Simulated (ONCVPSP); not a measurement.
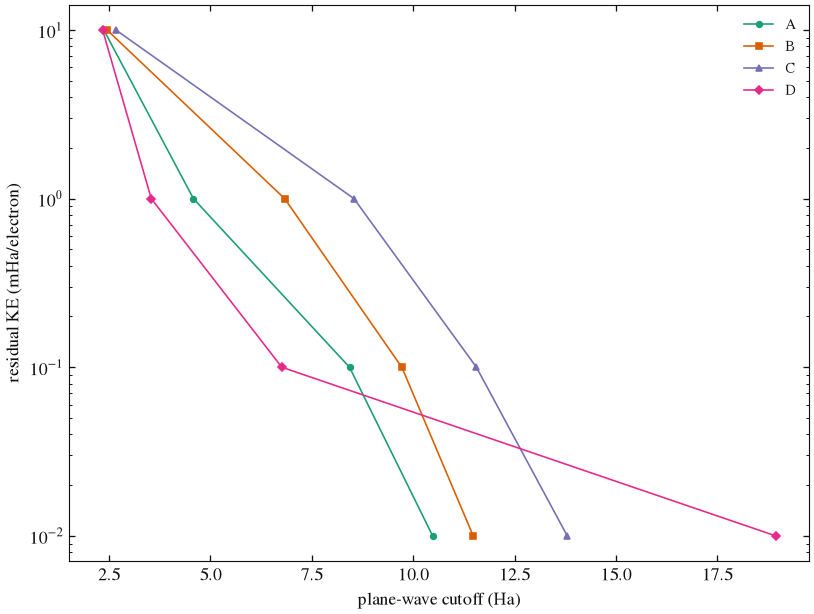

The residual kinetic energy of the 6s wave for 4 variants of one potential.

Base settings:

ONCVPSP 4.0.1 input (lines: element, Z, core and valence counts, functional; n l f; lmax; l rc ep ncon nbas qcut; lloc lpopt rc5 dvloc0; l nproj debl; icmod fcfact rcfact), LDA (Perdew-Zunger), fully relativistic:

```
  Gd 64.00    9    5        3      upf
    1    0    2.00
    2    0    2.00
    2    1    6.00
    3    0    2.00
    3    1    6.00
    3    2   10.00
    4    0    2.00
    4    1    6.00
    4    2   10.00
    4    3    7.00
    5    0    2.00
    5    1    6.00
    5    2    1.00
    6    0    2.00
    3
    0    2.50    0.00    3    6    6.20
    1    2.25    0.00    4    7    6.80
    2    2.45    0.00    4    7    3.40
    3    1.45    0.00    3    8   10.60
    4    5    1.15    0.00
    0    2    0.50
    1    2    3.10
    2    2    1.30
    3    2    1.60
    3    4.00    1.65
```

**The variants differ in the qcut of the s channel: 3.90 1/bohr, 4.70 1/bohr, 5.20 1/bohr, 6.10 1/bohr. Which curve belongs to which value?**

A: 4.70 1/bohr; B: 5.20 1/bohr; C: 6.10 1/bohr; D: 3.90 1/bohr.

Of the 5 potentials behind this page, the base run counted, 5 are unsound (ghost states, missed reference levels or an overlap that isn't positive definite).

Run times: 5 timed runs behind this took 6.5 to 8.3 s of wall time each (median 8.1 s), on one thread (processor not recorded).
